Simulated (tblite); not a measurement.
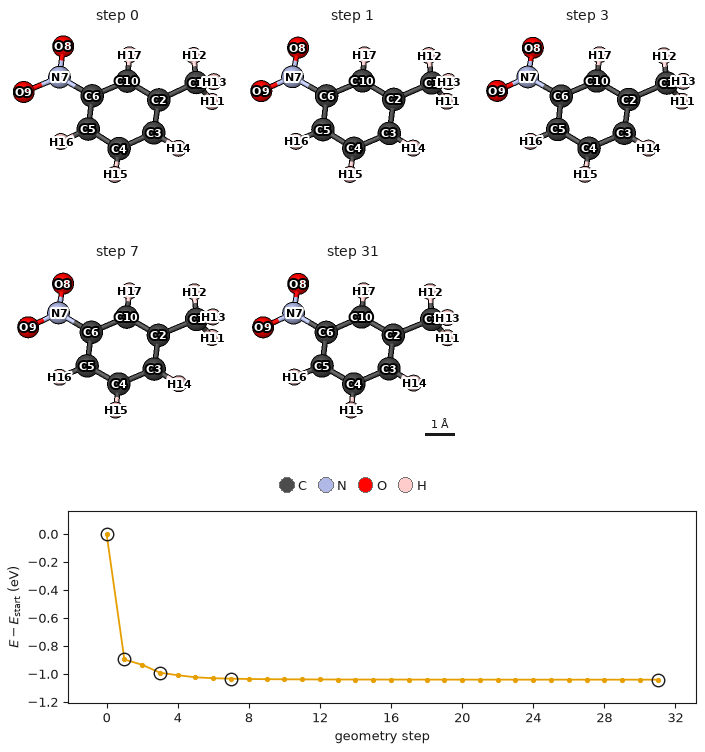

Frames of a relaxation of C7H7NO2, marked on the history of the run. Style: ball-and-stick. Shown at a tilt.

Method: GFN2-xTB geometry optimisation, gas phase in tblite 0.8.0. 

> Describe the path.

The largest move after the best rigid fit is that of O9, 0.16 Å. By element the largest moves are O 0.16 Å, H 0.08 Å, C 0.05 Å, N 0.03 Å. Among the contacts that change: N7–O9 1.394 → 1.213 Å, N7–O8 1.268 → 1.213 Å, C1–H11 1.131 → 1.090 Å, C1–H13 1.120 → 1.088 Å. Among the angles between lasting bonds that change: H12–C1–H13 114.4° → 108.9°, C4–C5–H16 116.4° → 121.8°, O8–N7–O9 119.9° → 124.5°. After 31 geometry steps the energy has fallen by 1.040 eV. From step 0 to 1: O9 moves most (0.10 Å), energy −0.896 eV. From step 1 to 3: O9 moves most (0.03 Å), energy −0.094 eV. From step 3 to 7: O9 moves most (0.04 Å), energy −0.043 eV. From step 7 to 31: H13 moves most (0.04 Å), energy −0.007 eV.

The GFN2-xTB geometry optimisation behind this (17 atoms in its input) needed 0.17 s of wall time on one thread of Arm Neoverse V2, with a peak memory of 0.18 GiB. The host was shared, so the time is rough.
